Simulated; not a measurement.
```csv
atom,x (Å),y (Å),z (Å)
Ge,0.2375,0.8792,0.9546
Ge,0.6486,-0.7702,-0.8525
O,-0.8861,-0.1090,-0.1021
```

Geometry: r2SCAN-D4/def2-TZVP.

Method: RKS PBE0-D4/def2-TZVP.

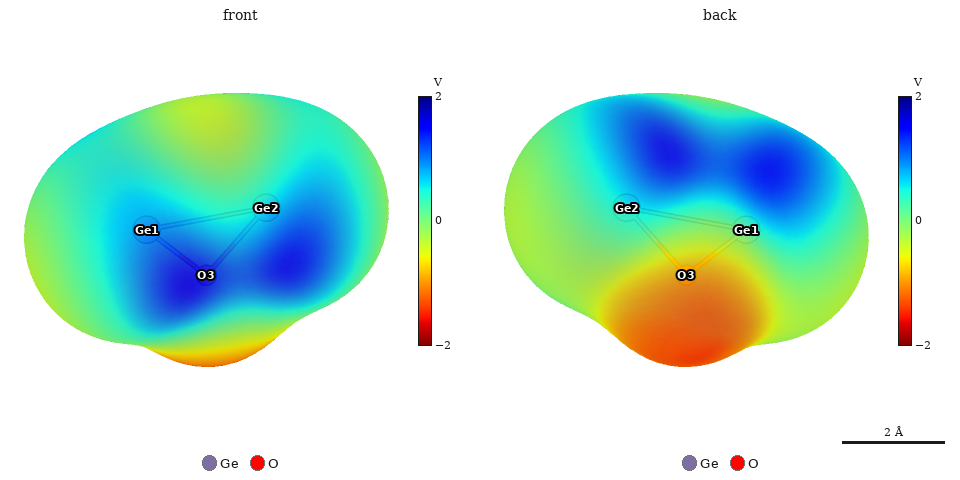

Ge2O. The electrostatic potential painted on the density surface at 0.001 e/bohr³, seen from the front and from behind; red is negative and blue positive.

Q: Where is the surface potential most negative and most positive?

A: The most negative region (about −1.4 V) lies over O3, the most positive (about +1.5 V) over Ge1 and Ge2. O3 is a likely acceptor of a hydrogen bond.

Timing: the PBE0-D4/def2-TZVP single point behind this (3 atoms in its input) took 3.2 s of wall time on 4 threads of Arm Neoverse N1. The host was shared with other jobs. The program was a development build.
